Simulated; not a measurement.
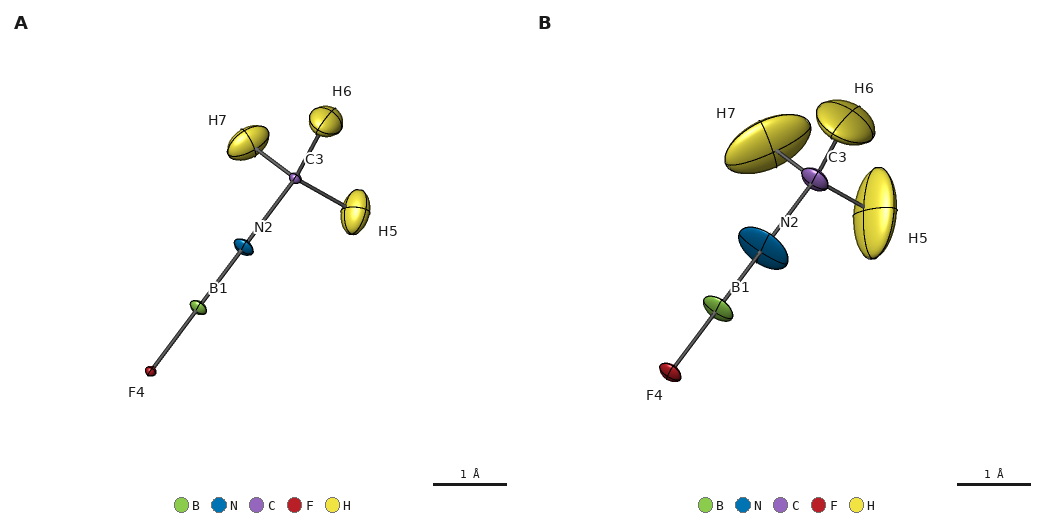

Displacement ellipsoids at the 50 % level, scaled by 1.5, from the internal vibrations of the free molecule (harmonic, no overall translation or rotation; no half-axis is drawn under 0.075 Å). Vibrations computed with RKS PBE0-D4/def2-TZVP. One panel is for 0 K (zero-point motion alone), the other for 900 K.

Which panel is for 900 K?

B.

How much does the mean-square displacement of N2 grow, and why?

U_eq goes from 0.0029 to 0.0192 Å², a factor of 6.5. Modes below kT (626 cm⁻¹ at 900 K) grow about in proportion to T, and the lowest lies at 172 cm⁻¹; the mean-square amplitude of a mode is its zero-point value times coth(ħω/2kT), which comes close to 1 only above about 3kT.

The PBE0-D4/def2-TZVP vibrational analysis behind this (7 atoms in its input) needed 22 s (wall time) on 4 threads (processor not recorded). The program was a development build.
